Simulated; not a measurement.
# Molecular dynamics of CH3F3Ge (part 1 of 3)

CH3F3Ge, computed with RKS PBE/def2-SVP.

It belongs to a series of runs on one base structure; here: dynamics from the start. Figures and captions count atoms from 1; the log counts them from 0 in places.

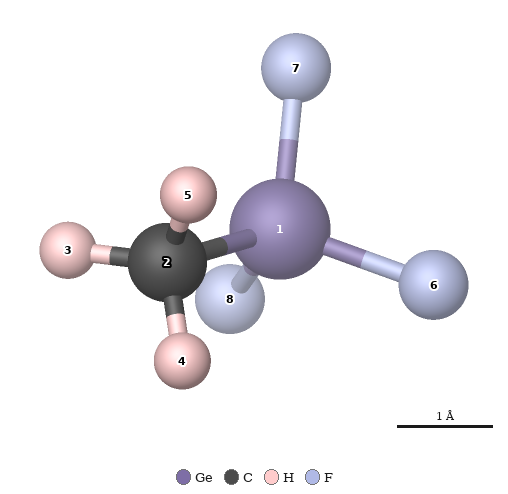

Fig. 1: The starting structure (ball-and-stick view, seen at a tilt; atoms are numbered from 1 in the order of the input). Sticks mark near contacts.

The input
```yaml
crystal:
  periodic: [false, false, false]
  atoms:
    - { symbol: Ge, position_ang: [0.00029, 2.0e-06, 0.064453] }
    - { symbol: C, position_ang: [4.7e-05, -2.0e-06, 1.99464] }
    - { symbol: H, position_ang: [-1.00291, -0.294108, 2.356415] }
    - { symbol: H, position_ang: [0.756204, -0.721514, 2.356517] }
    - { symbol: H, position_ang: [0.246787, 1.01562, 2.356493] }
    - { symbol: F, position_ang: [1.600364, 0.010225, -0.618172] }
    - { symbol: F, position_ang: [-0.808446, 1.380508, -0.618528] }
    - { symbol: F, position_ang: [-0.790735, -1.390732, -0.618518] }
basis:
  gaussian: { orbitals: def2-SVP }
hamiltonian:
  xc: pbe
md:
  timestep: 0.25
  n_steps: 250
  ensemble: nvt_langevin
  temperature: 100.0
  initial_velocities: maxwell_boltzmann
  seed: 207000
  friction: 0.05
```

Hardware: 4 threads of Arm Neoverse N1, 24 GiB of memory available, shared host.

Launched with:
```bash
dft run input.yaml --threads 4 --pin off --max-ram 5120MiB --backend cpu --events-out ev --progress --plain --runs-dir out
```

Log
```
Engine: dft, aarch64-unknown-linux-gnu
Functional definition: PBE
  parameter kappa = 0.804
  parameter beta = 0.06672455060314922
  exchange = pbe_x(kappa = kappa, mu = beta*pi^2/3)
  correlation = pbe_c(beta = beta)
1127 factors; their error is unknown
mean field evaluation 1: about -65716.0076 eV, gradient 7.4e1 eV
mean field evaluation 2: about -65696.3359 eV, gradient 1.3e2 eV
mean field evaluation 4: about -65726.0275 eV, gradient 6.9e0 eV
mean field evaluation 8: about -65726.1326 eV, gradient 2.6e-2 eV
mean field evaluation 16: about -65726.0618 eV, gradient 6.4e-5 eV
mean field -65726.06177362 eV, -2415.3882194558 hartree, gradient 6.4e-5 eV, S^2 0.000000; 0 other end points of the search recorded, 0 dependent functions left out
the calculation of the forces begins
reference -65726.06180568 eV, -2415.3882206338 hartree; 34, 34 occupied and 69, 69 virtual orbitals, 1127 factors
md step     0: t =     0.00 fs  T =    87.5 K  F+E_penalty+E_count = -65726.06177362 eV  E_kin = 0.090482 eV  (24 SCF iters)
these checks for a lower state are left out or cut short: starts, cluster_reference, orbital_swaps, neighbouring_geometries, increment
1127 factors; their error is unknown
mean field -65726.06141926 eV, -2415.3882064331 hartree, gradient 1.6e-5 eV, S^2 0.000000; 0 other end points of the search recorded, 0 dependent functions left out
the calculation of the forces begins
reference -65726.06145131 eV, -2415.3882076112 hartree; 34, 34 occupied and 69, 69 virtual orbitals, 1127 factors
md step     1: t =     0.25 fs  T =    88.9 K  F+E_penalty+E_count = -65726.06141926 eV  E_kin = 0.091942 eV  (23 SCF iters)
[... from here on the SCF iterations and repeated set-up lines of each step are left out, up to the last step ...]
md step     2: t =     0.50 fs  T =   100.0 K  F+E_penalty+E_count = -65726.06033495 eV  E_kin = 0.103428 eV  (23 SCF iters)
md step     3: t =     0.75 fs  T =    94.5 K  F+E_penalty+E_count = -65726.05846708 eV  E_kin = 0.097717 eV  (23 SCF iters)
md step     4: t =     1.00 fs  T =   100.9 K  F+E_penalty+E_count = -65726.05580391 eV  E_kin = 0.104352 eV  (23 SCF iters)
md step     5: t =     1.25 fs  T =    93.4 K  F+E_penalty+E_count = -65726.05258157 eV  E_kin = 0.096575 eV  (23 SCF iters)
md step     6: t =     1.50 fs  T =    94.5 K  F+E_penalty+E_count = -65726.04900900 eV  E_kin = 0.097699 eV  (23 SCF iters)
md step     7: t =     1.75 fs  T =    93.2 K  F+E_penalty+E_count = -65726.04502578 eV  E_kin = 0.096428 eV  (22 SCF iters)
md step     8: t =     2.00 fs  T =   105.6 K  F+E_penalty+E_count = -65726.04126133 eV  E_kin = 0.109236 eV  (23 SCF iters)
md step     9: t =     2.25 fs  T =    96.1 K  F+E_penalty+E_count = -65726.03831475 eV  E_kin = 0.099382 eV  (22 SCF iters)
md step    10: t =     2.50 fs  T =    96.3 K  F+E_penalty+E_count = -65726.03620653 eV  E_kin = 0.099583 eV  (23 SCF iters)
md step    11: t =     2.75 fs  T =    92.2 K  F+E_penalty+E_count = -65726.03476597 eV  E_kin = 0.095354 eV  (22 SCF iters)
md step    12: t =     3.00 fs  T =    96.0 K  F+E_penalty+E_count = -65726.03420361 eV  E_kin = 0.099229 eV  (23 SCF iters)
md step    13: t =     3.25 fs  T =    93.8 K  F+E_penalty+E_count = -65726.03462018 eV  E_kin = 0.097034 eV  (23 SCF iters)
md step    14: t =     3.50 fs  T =    94.7 K  F+E_penalty+E_count = -65726.03558577 eV  E_kin = 0.097952 eV  (23 SCF iters)
md step    15: t =     3.75 fs  T =   103.3 K  F+E_penalty+E_count = -65726.03655784 eV  E_kin = 0.106863 eV  (22 SCF iters)
md step    16: t =     4.00 fs  T =   107.1 K  F+E_penalty+E_count = -65726.03745530 eV  E_kin = 0.110775 eV  (23 SCF iters)
md step    17: t =     4.25 fs  T =    94.3 K  F+E_penalty+E_count = -65726.03832952 eV  E_kin = 0.097516 eV  (23 SCF iters)
md step    18: t =     4.50 fs  T =   104.2 K  F+E_penalty+E_count = -65726.03868882 eV  E_kin = 0.107789 eV  (23 SCF iters)
md step    19: t =     4.75 fs  T =    95.6 K  F+E_penalty+E_count = -65726.03845136 eV  E_kin = 0.098816 eV  (23 SCF iters)
md step    20: t =     5.00 fs  T =    94.3 K  F+E_penalty+E_count = -65726.03788019 eV  E_kin = 0.097464 eV  (22 SCF iters)
md step    21: t =     5.25 fs  T =    90.2 K  F+E_penalty+E_count = -65726.03707092 eV  E_kin = 0.093227 eV  (28 SCF iters)
md step    22: t =     5.50 fs  T =    92.2 K  F+E_penalty+E_count = -65726.03587419 eV  E_kin = 0.095317 eV  (22 SCF iters)
md step    23: t =     5.75 fs  T =    85.6 K  F+E_penalty+E_count = -65726.03395593 eV  E_kin = 0.088557 eV  (22 SCF iters)
md step    24: t =     6.00 fs  T =    88.1 K  F+E_penalty+E_count = -65726.03140246 eV  E_kin = 0.091127 eV  (22 SCF iters)
md step    25: t =     6.25 fs  T =    83.4 K  F+E_penalty+E_count = -65726.02859927 eV  E_kin = 0.086265 eV  (23 SCF iters)
md step    26: t =     6.50 fs  T =    79.1 K  F+E_penalty+E_count = -65726.02571841 eV  E_kin = 0.081769 eV  (23 SCF iters)
md step    27: t =     6.75 fs  T =    84.3 K  F+E_penalty+E_count = -65726.02268289 eV  E_kin = 0.087192 eV  (23 SCF iters)
md step    28: t =     7.00 fs  T =    73.8 K  F+E_penalty+E_count = -65726.01964479 eV  E_kin = 0.076352 eV  (23 SCF iters)
md step    29: t =     7.25 fs  T =    78.3 K  F+E_penalty+E_count = -65726.01649170 eV  E_kin = 0.080986 eV  (23 SCF iters)
md step    30: t =     7.50 fs  T =    79.5 K  F+E_penalty+E_count = -65726.01349977 eV  E_kin = 0.082202 eV  (23 SCF iters)
md step    31: t =     7.75 fs  T =    71.8 K  F+E_penalty+E_count = -65726.01115259 eV  E_kin = 0.074255 eV  (23 SCF iters)
md step    32: t =     8.00 fs  T =    74.2 K  F+E_penalty+E_count = -65726.00918133 eV  E_kin = 0.076685 eV  (23 SCF iters)
md step    33: t =     8.25 fs  T =    74.4 K  F+E_penalty+E_count = -65726.00763765 eV  E_kin = 0.076948 eV  (22 SCF iters)
md step    34: t =     8.50 fs  T =    73.1 K  F+E_penalty+E_count = -65726.00649838 eV  E_kin = 0.075567 eV  (23 SCF iters)
md step    35: t =     8.75 fs  T =    74.4 K  F+E_penalty+E_count = -65726.00604433 eV  E_kin = 0.076894 eV  (23 SCF iters)
md step    36: t =     9.00 fs  T =    75.0 K  F+E_penalty+E_count = -65726.00648510 eV  E_kin = 0.077562 eV  (23 SCF iters)
md step    37: t =     9.25 fs  T =    72.7 K  F+E_penalty+E_count = -65726.00728333 eV  E_kin = 0.075215 eV  (23 SCF iters)
md step    38: t =     9.50 fs  T =    77.2 K  F+E_penalty+E_count = -65726.00798441 eV  E_kin = 0.079813 eV  (23 SCF iters)
md step    39: t =     9.75 fs  T =    85.8 K  F+E_penalty+E_count = -65726.00848776 eV  E_kin = 0.088698 eV  (23 SCF iters)
md step    40: t =    10.00 fs  T =    84.6 K  F+E_penalty+E_count = -65726.00900481 eV  E_kin = 0.087493 eV  (23 SCF iters)
md step    41: t =    10.25 fs  T =    88.5 K  F+E_penalty+E_count = -65726.00938381 eV  E_kin = 0.091551 eV  (23 SCF iters)
md step    42: t =    10.50 fs  T =    80.3 K  F+E_penalty+E_count = -65726.00922196 eV  E_kin = 0.083051 eV  (23 SCF iters)
md step    43: t =    10.75 fs  T =    80.6 K  F+E_penalty+E_count = -65726.00852460 eV  E_kin = 0.083365 eV  (22 SCF iters)
md step    44: t =    11.00 fs  T =    83.3 K  F+E_penalty+E_count = -65726.00736962 eV  E_kin = 0.086148 eV  (23 SCF iters)
md step    45: t =    11.25 fs  T =    82.0 K  F+E_penalty+E_count = -65726.00592025 eV  E_kin = 0.084811 eV  (23 SCF iters)
md step    46: t =    11.50 fs  T =    82.7 K  F+E_penalty+E_count = -65726.00428153 eV  E_kin = 0.085559 eV  (28 SCF iters)
md step    47: t =    11.75 fs  T =    76.7 K  F+E_penalty+E_count = -65726.00262058 eV  E_kin = 0.079296 eV  (23 SCF iters)
md step    48: t =    12.00 fs  T =    69.2 K  F+E_penalty+E_count = -65726.00138597 eV  E_kin = 0.071572 eV  (23 SCF iters)
md step    49: t =    12.25 fs  T =    69.0 K  F+E_penalty+E_count = -65726.00048375 eV  E_kin = 0.071327 eV  (23 SCF iters)
md step    50: t =    12.50 fs  T =    64.7 K  F+E_penalty+E_count = -65725.99958965 eV  E_kin = 0.066885 eV  (23 SCF iters)
md step    51: t =    12.75 fs  T =    60.7 K  F+E_penalty+E_count = -65725.99910595 eV  E_kin = 0.062732 eV  (23 SCF iters)
md step    52: t =    13.00 fs  T =    67.0 K  F+E_penalty+E_count = -65725.99899885 eV  E_kin = 0.069292 eV  (23 SCF iters)
md step    53: t =    13.25 fs  T =    69.5 K  F+E_penalty+E_count = -65725.99867166 eV  E_kin = 0.071869 eV  (23 SCF iters)
md step    54: t =    13.50 fs  T =    74.2 K  F+E_penalty+E_count = -65725.99888441 eV  E_kin = 0.076757 eV  (23 SCF iters)
md step    55: t =    13.75 fs  T =    84.4 K  F+E_penalty+E_count = -65725.99997752 eV  E_kin = 0.087242 eV  (23 SCF iters)
md step    56: t =    14.00 fs  T =    85.3 K  F+E_penalty+E_count = -65726.00170880 eV  E_kin = 0.088198 eV  (23 SCF iters)
md step    57: t =    14.25 fs  T =    96.7 K  F+E_penalty+E_count = -65726.00419821 eV  E_kin = 0.100036 eV  (23 SCF iters)
md step    58: t =    14.50 fs  T =   100.5 K  F+E_penalty+E_count = -65726.00712820 eV  E_kin = 0.103923 eV  (23 SCF iters)
md step    59: t =    14.75 fs  T =   107.2 K  F+E_penalty+E_count = -65726.01014600 eV  E_kin = 0.110822 eV  (23 SCF iters)
md step    60: t =    15.00 fs  T =   105.0 K  F+E_penalty+E_count = -65726.01310008 eV  E_kin = 0.108545 eV  (21 SCF iters)
md step    61: t =    15.25 fs  T =   101.8 K  F+E_penalty+E_count = -65726.01546338 eV  E_kin = 0.105257 eV  (21 SCF iters)
md step    62: t =    15.50 fs  T =   117.4 K  F+E_penalty+E_count = -65726.01700735 eV  E_kin = 0.121384 eV  (31 SCF iters)
md step    63: t =    15.75 fs  T =   115.5 K  F+E_penalty+E_count = -65726.01734168 eV  E_kin = 0.119392 eV  (31 SCF iters)
md step    64: t =    16.00 fs  T =   117.8 K  F+E_penalty+E_count = -65726.01621093 eV  E_kin = 0.121772 eV  (31 SCF iters)
md step    65: t =    16.25 fs  T =   119.6 K  F+E_penalty+E_count = -65726.01378010 eV  E_kin = 0.123722 eV  (30 SCF iters)
md step    66: t =    16.50 fs  T =   114.4 K  F+E_penalty+E_count = -65726.00972637 eV  E_kin = 0.118307 eV  (30 SCF iters)
md step    67: t =    16.75 fs  T =   112.6 K  F+E_penalty+E_count = -65726.00441984 eV  E_kin = 0.116435 eV  (29 SCF iters)
md step    68: t =    17.00 fs  T =   111.2 K  F+E_penalty+E_count = -65725.99896008 eV  E_kin = 0.115030 eV  (22 SCF iters)
md step    69: t =    17.25 fs  T =   112.6 K  F+E_penalty+E_count = -65725.99345165 eV  E_kin = 0.116472 eV  (28 SCF iters)
md step    70: t =    17.50 fs  T =   102.8 K  F+E_penalty+E_count = -65725.98801093 eV  E_kin = 0.106348 eV  (22 SCF iters)
md step    71: t =    17.75 fs  T =    94.2 K  F+E_penalty+E_count = -65725.98399336 eV  E_kin = 0.097444 eV  (23 SCF iters)
md step    72: t =    18.00 fs  T =    88.3 K  F+E_penalty+E_count = -65725.98167649 eV  E_kin = 0.091274 eV  (23 SCF iters)
md step    73: t =    18.25 fs  T =    78.8 K  F+E_penalty+E_count = -65725.98053491 eV  E_kin = 0.081491 eV  (23 SCF iters)
md step    74: t =    18.50 fs  T =    85.6 K  F+E_penalty+E_count = -65725.98027973 eV  E_kin = 0.088566 eV  (23 SCF iters)
md step    75: t =    18.75 fs  T =    97.4 K  F+E_penalty+E_count = -65725.98085916 eV  E_kin = 0.100728 eV  (23 SCF iters)
md step    76: t =    19.00 fs  T =    93.0 K  F+E_penalty+E_count = -65725.98228107 eV  E_kin = 0.096166 eV  (22 SCF iters)
md step    77: t =    19.25 fs  T =   104.2 K  F+E_penalty+E_count = -65725.98473906 eV  E_kin = 0.107760 eV  (23 SCF iters)
md step    78: t =    19.50 fs  T =   105.0 K  F+E_penalty+E_count = -65725.98816692 eV  E_kin = 0.108625 eV  (23 SCF iters)
md step    79: t =    19.75 fs  T =   106.0 K  F+E_penalty+E_count = -65725.99170457 eV  E_kin = 0.109597 eV  (23 SCF iters)
md step    80: t =    20.00 fs  T =   114.0 K  F+E_penalty+E_count = -65725.99499562 eV  E_kin = 0.117922 eV  (23 SCF iters)
md step    81: t =    20.25 fs  T =   130.9 K  F+E_penalty+E_count = -65725.99748922 eV  E_kin = 0.135341 eV  (31 SCF iters)
md step    82: t =    20.50 fs  T =   123.1 K  F+E_penalty+E_count = -65725.99856248 eV  E_kin = 0.127275 eV  (31 SCF iters)
md step    83: t =    20.75 fs  T =   128.3 K  F+E_penalty+E_count = -65725.99789963 eV  E_kin = 0.132635 eV  (31 SCF iters)
md step    84: t =    21.00 fs  T =   128.5 K  F+E_penalty+E_count = -65725.99535850 eV  E_kin = 0.132931 eV  (30 SCF iters)
md step    85: t =    21.25 fs  T =   129.0 K  F+E_penalty+E_count = -65725.99100102 eV  E_kin = 0.133409 eV  (31 SCF iters)
md step    86: t =    21.50 fs  T =   128.8 K  F+E_penalty+E_count = -65725.98490957 eV  E_kin = 0.133182 eV  (31 SCF iters)
md step    87: t =    21.75 fs  T =   117.5 K  F+E_penalty+E_count = -65725.97748464 eV  E_kin = 0.121477 eV  (31 SCF iters)
md step    88: t =    22.00 fs  T =   109.5 K  F+E_penalty+E_count = -65725.96955444 eV  E_kin = 0.113279 eV  (23 SCF iters)
md step    89: t =    22.25 fs  T =   108.2 K  F+E_penalty+E_count = -65725.96183506 eV  E_kin = 0.111865 eV  (22 SCF iters)
md step    90: t =    22.50 fs  T =   100.4 K  F+E_penalty+E_count = -65725.95483896 eV  E_kin = 0.103849 eV  (23 SCF iters)
md step    91: t =    22.75 fs  T =    95.7 K  F+E_penalty+E_count = -65725.94901838 eV  E_kin = 0.098960 eV  (23 SCF iters)
md step    92: t =    23.00 fs  T =    84.8 K  F+E_penalty+E_count = -65725.94485789 eV  E_kin = 0.087690 eV  (28 SCF iters)
md step    93: t =    23.25 fs  T =    88.2 K  F+E_penalty+E_count = -65725.94283731 eV  E_kin = 0.091237 eV  (23 SCF iters)
md step    94: t =    23.50 fs  T =   103.7 K  F+E_penalty+E_count = -65725.94290532 eV  E_kin = 0.107242 eV  (23 SCF iters)
md step    95: t =    23.75 fs  T =   109.2 K  F+E_penalty+E_count = -65725.94422523 eV  E_kin = 0.112906 eV  (23 SCF iters)
md step    96: t =    24.00 fs  T =   111.4 K  F+E_penalty+E_count = -65725.94641829 eV  E_kin = 0.115168 eV  (23 SCF iters)
md step    97: t =    24.25 fs  T =   112.3 K  F+E_penalty+E_count = -65725.94948715 eV  E_kin = 0.116156 eV  (23 SCF iters)
md step    98: t =    24.50 fs  T =   123.0 K  F+E_penalty+E_count = -65725.95363812 eV  E_kin = 0.127195 eV  (23 SCF iters)
md step    99: t =    24.75 fs  T =   114.0 K  F+E_penalty+E_count = -65725.95853530 eV  E_kin = 0.117842 eV  (23 SCF iters)
md step   100: t =    25.00 fs  T =   115.1 K  F+E_penalty+E_count = -65725.96381991 eV  E_kin = 0.118990 eV  (23 SCF iters)
md step   101: t =    25.25 fs  T =   127.5 K  F+E_penalty+E_count = -65725.96916152 eV  E_kin = 0.131804 eV  (23 SCF iters)
md step   102: t =    25.50 fs  T =   133.6 K  F+E_penalty+E_count = -65725.97378189 eV  E_kin = 0.138191 eV  (31 SCF iters)
md step   103: t =    25.75 fs  T =   137.0 K  F+E_penalty+E_count = -65725.97717584 eV  E_kin = 0.141703 eV  (31 SCF iters)
md step   104: t =    26.00 fs  T =   136.3 K  F+E_penalty+E_count = -65725.97941011 eV  E_kin = 0.140928 eV  (31 SCF iters)
md step   105: t =    26.25 fs  T =   133.7 K  F+E_penalty+E_count = -65725.98048694 eV  E_kin = 0.138221 eV  (31 SCF iters)
md step   106: t =    26.50 fs  T =   142.3 K  F+E_penalty+E_count = -65725.98023771 eV  E_kin = 0.147118 eV  (31 SCF iters)
md step   107: t =    26.75 fs  T =   148.3 K  F+E_penalty+E_count = -65725.97883133 eV  E_kin = 0.153350 eV  (31 SCF iters)
md step   108: t =    27.00 fs  T =   143.4 K  F+E_penalty+E_count = -65725.97667201 eV  E_kin = 0.148326 eV  (31 SCF iters)
md step   109: t =    27.25 fs  T =   137.6 K  F+E_penalty+E_count = -65725.97394581 eV  E_kin = 0.142308 eV  (31 SCF iters)
md step   110: t =    27.50 fs  T =   120.4 K  F+E_penalty+E_count = -65725.97100355 eV  E_kin = 0.124490 eV  (23 SCF iters)
```

Run time: the PBE/def2-SVP dynamics run behind this (8 atoms in its input) took 5.5 min of wall time on 4 threads of Arm Neoverse N1. The machine was shared, and the program was a development build.
